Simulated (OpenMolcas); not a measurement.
# CBrO+ (SMILES [O+]#CBr): an attempt with OpenMolcas

Wanted: the vertical excitations of CBrO+.

The results are computed with OpenMolcas 26.06.

### Step 1. The molecule

CBrO+: 3 atoms, total charge +1, spin state singlet. SMILES: `[O+]#CBr`. The coordinates come from a GFN2-xTB relaxation.

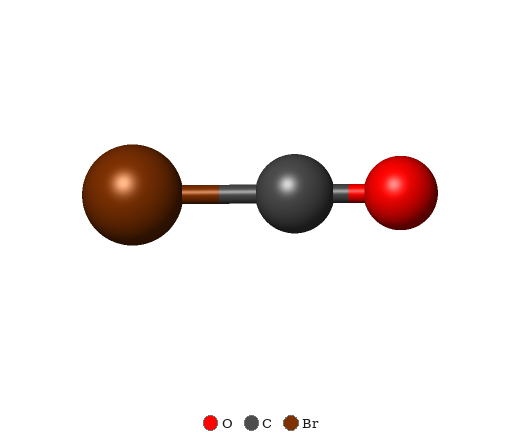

Viewed from a chosen angle; oxygen red, carbon dark grey, bromine brown.

### Step 2. The input as written

struct.xyz

```xyz
3

O      1.129250     0.192530     0.642000
C      0.169940     0.028470     0.096560
Br    -1.299200    -0.221000    -0.738560
```

step13.inp

```
* CBrO CASPT2
>>> EXPORT MOLCAS_PRINT=2

&GATEWAY
 Coord
 struct.xyz
 Basis
 aug-cc-pVDZ
 Group
 NoSym
 RICD

&SEWARD

&RASSCF
 FileOrb
 $CurrDir/step2.RasOrb
 Spin
 1
 Nactel
 4 0 0
 Inactive
 22
 Ras2
 86
 CIRoot
 2 2 1
 OrbListing
 Nothing

&CASPT2
 Multistate
 all
```

Started as:

```sh
$ export MOLCAS_MEM=1860
$ pymolcas step13.inp > step13.log
```

Standard output:

```text
--- Start Module: gateway ---

                                              &GATEWAY

                       available to each process: 1.9 GB of memory, 1 thread

++    Symmetry information:
      ---------------------

                    Character Table for C1

                             E
                    a        1  x, y, xy, Rz, z, xz, Ry, yz, Rx, I
--

++    Basis set information:
      ----------------------

      Basis set label: O.AUG-CC-PVDZ.........

      Electronic valence basis set:
      ------------------
      Associated Effective Charge   8.000000 au
      Associated Actual Charge      8.000000 au
      Nuclear Model: Point charge

      Shell  nPrim  nBasis  Cartesian Spherical Contaminant
         s      10       4        X
         p       5       3        X
         d       2       2                 X

      Basis set label: C.AUG-CC-PVDZ.........

      Electronic valence basis set:
      ------------------
      Associated Effective Charge   6.000000 au
      Associated Actual Charge      6.000000 au
      Nuclear Model: Point charge

      Shell  nPrim  nBasis  Cartesian Spherical Contaminant
         s      10       4        X
         p       5       3        X
         d       2       2                 X

      Basis set label: BR.AUG-CC-PVDZ.........

[... 65 lines left out ...]
                   Integrals are discarded if absolute value <: 1.00E-14
                   Integral cutoff threshold is set to       <: 1.00E-16

            Nuclear Potential Energy            140.29159964 au

      Basis set specifications :
      Symmetry species         a
      Basis functions           82

--- Stop Module: seward /rc=_RC_ALL_IS_WELL_ ---

--- Start Module: rasscf ---

                                              &RASSCF

                       available to each process: 1.9 GB of memory, 1 thread

 ****************** ERROR *******************
 ###############################################################################
 ###    ERROR: Erroneous nr of orbitals.                                     ###
 ###############################################################################
 Inappropriate nr of orbitals. One or more of
 these orbital counts is wrong or too large.
  Negative values.
    All orbitals:  82
          Frozen:   0
        Inactive:  22
          Active:  86
           RAS-1:   0
           RAS-2:  86
           RAS-3:   0
       Secondary: -26
         Deleted:   0
 Basis functions:  82
  Have you used a too small basis set?
 ********************************************
--- Stop Module: rasscf /rc=_RC_INPUT_ERROR_ ---

.####################.
.# User input error #.
.####################.

    Timing: Wall=1.51 User=1.30 System=0.20
```

Wall time 1.7 s (1 thread of Arm Neoverse V2, shared host); peak memory 0.083 GiB.

### Step 3. Diagnosis

The job stopped with an error part of the way.

The log says `ERROR: Erroneous nr of orbitals.`. The fault: the active space holds more orbitals than the basis has.
